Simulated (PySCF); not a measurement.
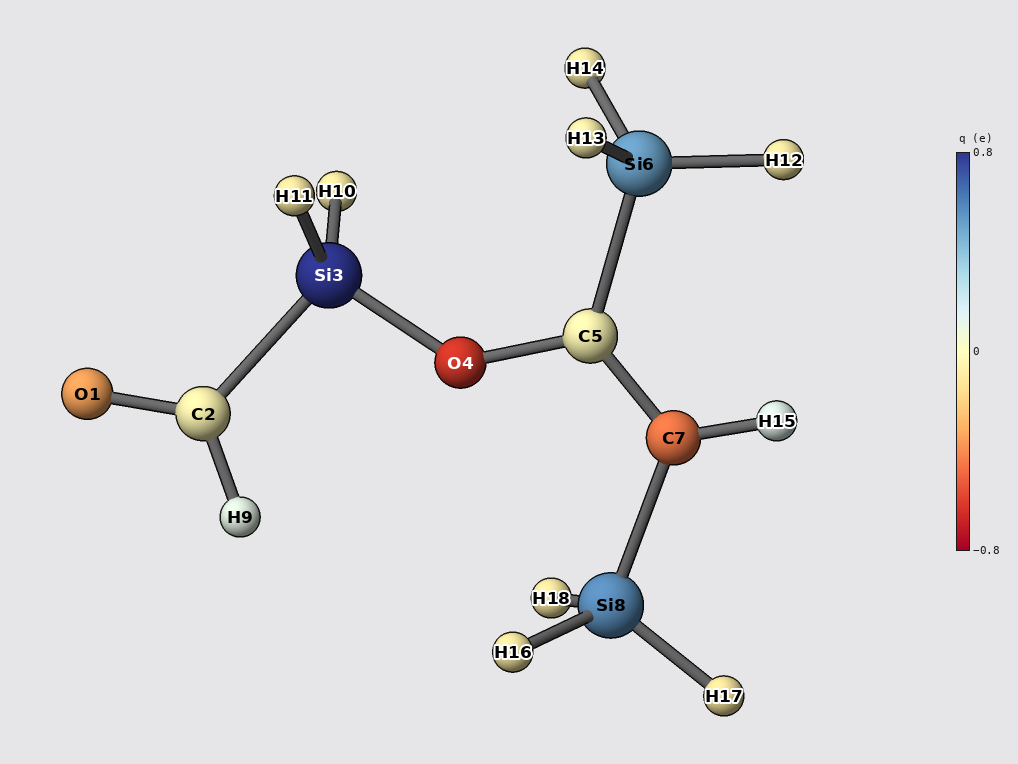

Atoms are coloured by their Mulliken charges. The computed structure is the end point of a GFN2-xTB optimisation. No frequency run is at hand to confirm it as a minimum. Level of theory: PBE0/pcSseg-1, gas phase (PySCF 2.14.0).

Q: Which atom carries the highest charge (most positive or least negative)?

A: Si3 (0.79 e).

Q: And the lowest?

A: O4 (−0.61 e).

Give the Mulliken charges atom by atom.

```json
{"atom": "O1", "value (e)": "−0.33"}
{"atom": "C2", "value (e)": "−0.04"}
{"atom": "Si3", "value (e)": "0.79"}
{"atom": "O4", "value (e)": "−0.61"}
{"atom": "C5", "value (e)": "−0.03"}
{"atom": "Si6", "value (e)": "0.50"}
{"atom": "C7", "value (e)": "−0.44"}
{"atom": "Si8", "value (e)": "0.55"}
{"atom": "H9", "value (e)": "0.12"}
{"atom": "H10", "value (e)": "−0.08"}
{"atom": "H11", "value (e)": "−0.08"}
{"atom": "H12", "value (e)": "−0.08"}
{"atom": "H13", "value (e)": "−0.05"}
{"atom": "H14", "value (e)": "−0.07"}
{"atom": "H15", "value (e)": "0.13"}
{"atom": "H16", "value (e)": "−0.08"}
{"atom": "H17", "value (e)": "−0.10"}
{"atom": "H18", "value (e)": "−0.08"}
```

Mulliken values depend strongly on the basis set and can even reverse the polarity of a bond. The geometry is semi-empirical. Around Si such bond lengths and angles can be off by a tenth of an ångström or more and by several degrees, and values that hang on the shape move with them.

Time and hardware: the PBE0/pcSseg-1 NMR shielding run behind this (18 atoms in its input) took 74 s (wall time) on one thread of Arm Neoverse N1, with a peak memory of 0.93 GiB. The host was shared with other jobs, which can slow a run.
